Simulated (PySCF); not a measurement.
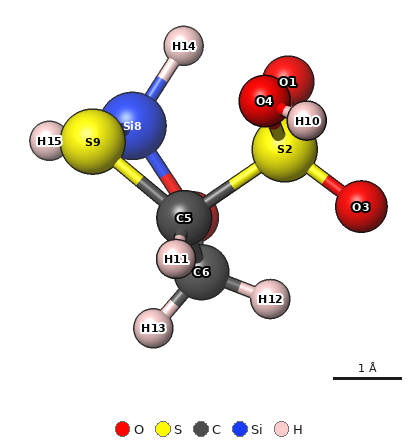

**Figure 1.** The structure (ball-and-stick view, seen at a tilt; atoms are numbered from 1 in the order of the input).

# Run report: C2H6O4S2Si, NMR shielding calculation

C2H6O4S2Si, computed with GIAO PBE0/pcSseg-1 NMR shielding, non-relativistic, gas phase (PySCF 2.14.0).

The geometry comes from this level: GFN2-xTB. It belongs to a series of runs on one base structure; here: H on C replaced by SO3H. Figures and captions count atoms from 1; the log counts them from 0 in places.

## The program's output
```
coarse grid: 15112 points
cycle   1  E = -1465.2591132663  dE =  2.453e+00  |g| = 1.365e+00  |ddm| = 4.001e+00
cycle   2  E = -1464.5444833944  dE =  7.146e-01  |g| = 2.414e+00  |ddm| = 2.861e+00
cycle   3  E = -1465.5728864934  dE = -1.028e+00  |g| = 2.676e-01  |ddm| = 2.052e+00
cycle   4  E = -1465.5856882563  dE = -1.280e-02  |g| = 1.136e-01  |ddm| = 3.145e-01
cycle   5  E = -1465.5879162142  dE = -2.228e-03  |g| = 2.970e-02  |ddm| = 9.128e-02
cycle   6  E = -1465.5880855460  dE = -1.693e-04  |g| = 9.350e-03  |ddm| = 3.332e-02
cycle   7  E = -1465.5881014774  dE = -1.593e-05  |g| = 3.022e-03  |ddm| = 8.859e-03
cycle   8  E = -1465.5881029934  dE = -1.516e-06  |g| = 9.129e-04  |ddm| = 2.843e-03
final grid: 134904 points
cycle   9  E = -1465.6856731427  dE = -2.350e-05  |g| = 1.332e-02  |ddm| = 2.723e-02
cycle  10  E = -1465.6856273660  dE =  4.578e-05  |g| = 2.022e-02  |ddm| = 2.472e-02
cycle  11  E = -1465.6857049282  dE = -7.756e-05  |g| = 2.064e-03  |ddm| = 1.621e-02
cycle  12  E = -1465.6857057862  dE = -8.580e-07  |g| = 5.179e-04  |ddm| = 2.255e-03
cycle  13  E = -1465.6857058303  dE = -4.409e-08  |g| = 1.688e-04  |ddm| = 4.849e-04
cycle  14  E = -1465.6857058353  dE = -4.995e-09  |g| = 4.315e-05  |ddm| = 1.658e-04
cycle  15  E = -1465.6857058356  dE = -3.611e-10  |g| = 1.872e-05  |ddm| = 5.827e-05
```

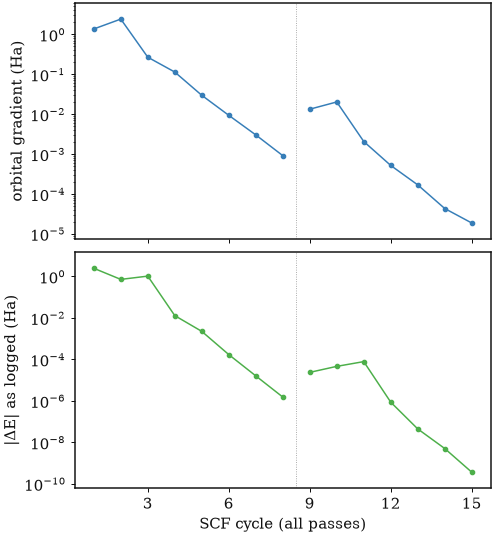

**Figure 2.** Convergence of the self-consistent field: orbital gradient and size of the energy change against the SCF cycle. The dotted line marks the change from a coarse to the final integration grid. The first 8 cycles use a coarse grid, the final grid takes over at cycle 9, and the field converges after 15 cycles in all.

```
converged SCF energy = -1465.6857058356

GIAO shielding tensors (ppm)
atom      isotropic    diamagn.    paramagn.     s11        s22        s33       span
  0 O      111.823     402.200    -290.377     61.911    104.313    169.244    107.333
  1 S      171.497    1051.623    -880.126     35.752    147.567    331.172    295.420
  2 O      120.052     400.545    -280.492     78.685    104.285    177.187     98.501
  3 O      142.180     392.043    -249.862     45.385     90.804    290.351    244.966
  4 C      111.054     261.404    -150.350     88.883    108.292    135.987     47.104
  5 C      117.063     245.453    -128.390     84.693    114.726    151.771     67.078
  6 O      306.609     396.824     -90.215    257.433    276.115    386.279    128.847
  7 Si     344.596     878.919    -534.323    303.214    331.418    399.156     95.942
  8 S      632.909    1058.807    -425.898    520.196    556.206    822.323    302.127
  9 H       27.019      29.693      -2.674     21.328     21.817     37.911     16.582
 10 H       27.405      32.815      -5.410     23.829     26.030     32.356      8.527
 11 H       26.523      30.175      -3.652     22.162     26.071     31.337      9.175
 12 H       27.564      29.572      -2.008     21.791     25.603     35.298     13.507
 13 H       26.143      28.888      -2.745     21.654     24.780     31.994     10.340
 14 H       26.143      28.011      -1.868     22.336     22.970     33.124     10.788
```

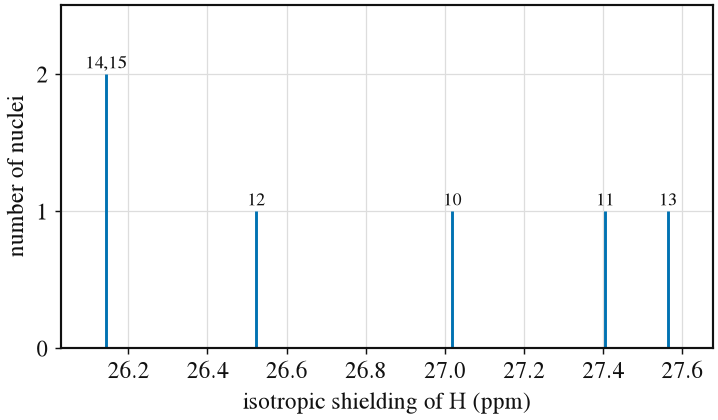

**Figure 3.** Isotropic shieldings of the hydrogen nuclei in this fixed geometry, labelled by atom number; shielding grows to the right, so chemical shift grows to the left. The least shielded is H14 (26.1 ppm), the most shielded H13 (27.6 ppm).

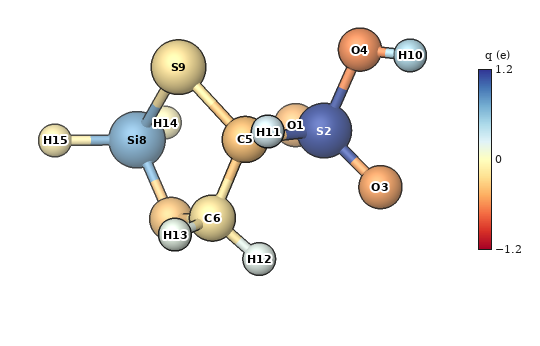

**Figure 4.** ESP-fitted charges, as the colour of each atom (ball-and-stick view, seen at a tilt; atoms are numbered from 1 in the order of the input). By element: O −0.60 to −0.37, S −0.21 to +1.10, C −0.38 to −0.18, Si +0.75 and H −0.14 to +0.47 e.

The run was set up as follows.

## Input file
```
{"job": {"kind": "nmr", "xc": "PBE0", "basis": "pcSseg-1"}, "charge": 0, "multiplicity": 1}
O     -0.587902    -1.090870     1.467986
S     -1.343441    -0.559986     0.383090
O     -1.964147    -1.467007    -0.535406
O     -2.507935     0.373670     0.983042
C     -0.327099     0.636982    -0.534511
C      0.736210    -0.190194    -1.233669
O      1.693985    -0.613997    -0.318858
Si     1.902594     0.211125     1.069543
S      0.400390     1.721581     0.680610
H     -3.360458     0.150545     0.603683
H     -0.983892     1.171505    -1.213282
H      0.263268    -1.071577    -1.682425
H      1.225719     0.401390    -2.018471
H      1.686221    -0.601124     2.239927
H      3.162072     0.935945     0.978268
```

The first line tells a small driver script what to run in PySCF; the rest is the geometry in Å.

Launched with:
```bash
OMP_NUM_THREADS=1 python <driver script> task.json out
```

## Results in brief

| quantity | value |
| --- | --- |
| outcome | converged |
| total energy | −1465.685706 hartree |
| HOMO | −7.43 eV |
| LUMO | −0.14 eV |
| dipole moment | 2.70 D |
| isotropic shielding, O | 111.8 to 306.6 ppm |
| isotropic shielding, S | 171.5 to 632.9 ppm |
| isotropic shielding, C | 111.1 to 117.1 ppm |
| isotropic shielding, Si | 344.6 ppm |
| isotropic shielding, H | 26.1 to 27.6 ppm |
| hardware | 1 CPU thread, shared host |
| wall time | 76 s |
| peak memory | 0.92 GiB |

Hardware used: one thread of Arm Neoverse N1. The machine was shared with other jobs.
